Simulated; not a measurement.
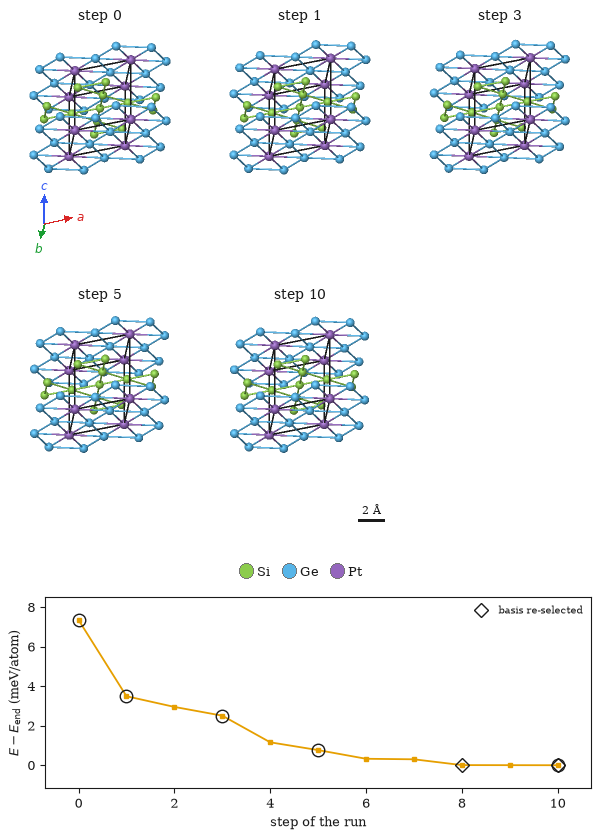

Frames of a relaxation of solid Si₃Ge₂Pt (a generated structure, set up in P6/mmm), marked on the history of the run. Style: ball-and-stick. Shown: the cell of the calculation, from a free direction.

The calculation used an electronic-structure code, DFT PBE, scalar-relativistic, plane waves, PAW. Settings: plane-wave cutoff 420 eV; k-point mesh 12 × 12 × 8; occupations gaussian; smearing width 0.1 eV; no spin polarisation; cell and atoms relaxed; force threshold 0.01 eV/Å; at most 80 steps.

Describe the path.

Answer. The energy falls by 7.4 meV per atom in 8 accepted moves (10 points after the start). All forces vanish by symmetry, so only the cell relaxes. The pressure goes from 0.25 to 0.00 GPa. At 2 points the geometry stayed and the basis and grid were re-selected for the new cell (energy shift of 0.3 meV per atom at most each time). No atom moves by more than 0.005 Å relative to the cell. Cell: a = b 4.858 → 4.776 Å (−1.7 %), c 5.188 → 5.571 Å (+7.4 %). Volume +3.8 %. Near-neighbour distances that change, for instance: Ge–Pt 2.805 → 2.758 Å, Ge–Ge 2.805 → 2.758 Å, Si–Si 2.429 → 2.388 Å. The space group stays P6/mmm (No. 191). Energy changes below include the shifts from bases selected anew. From step 0 to 1: volume +2.1 %, energy −3.9 meV per atom. From step 1 to 3: volume −0.5 %, energy −1.0 meV per atom. From step 3 to 5: volume +3.0 %, energy −1.7 meV per atom. From step 5 to 10: volume −0.9 %, energy −0.8 meV per atom.

The PBE cell relaxation behind this (6 atoms in its input) took 1.9 min of wall time on one thread of Intel Xeon 6975P-C (Granite Rapids), with a peak memory of 0.65 GiB. The command was `dft run input.yaml --threads 1 --pin off --max-ram 2560MiB --backend cpu --events-out ev --progress --plain --runs-dir out`. The host was shared, and the program was a development build.
